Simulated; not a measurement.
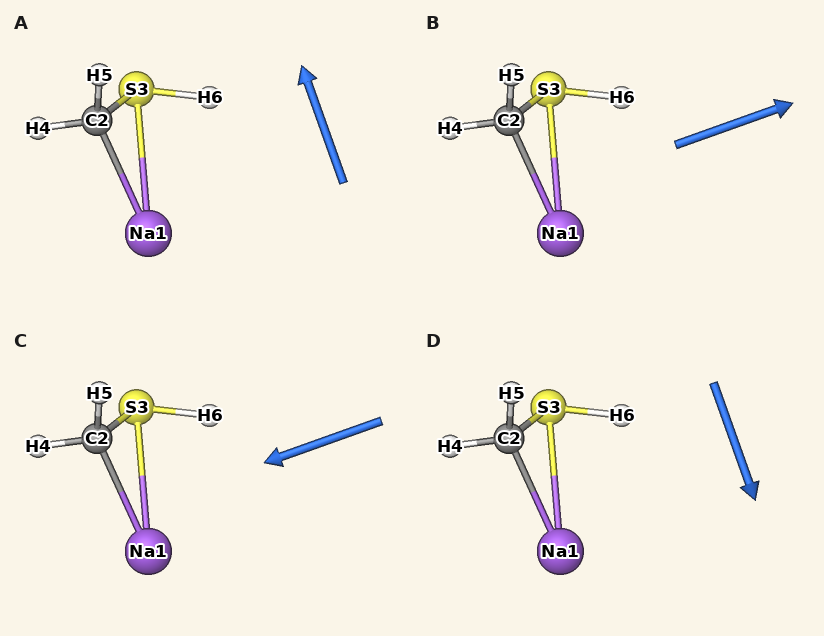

The same molecule four times, each with an arrow. The computed structure is the end point of a PBE0-D4/def2-TZVP optimisation. No frequency run is at hand to confirm it as a minimum. Properties computed with RKS PBE0-D4/def2-TZVP.

> Which arrow points along the dipole moment, from the negative to the positive end?

D. The dipole moment is 6.68 D; it points from the side of H5 to the side of Na1 (the outermost atoms at the two ends).

Timing: the PBE0-D4/def2-TZVP relaxation behind this (6 atoms in its input) took 28 s (wall time) on 2 threads of Arm Neoverse V1. The host was shared, and the program was a development build.
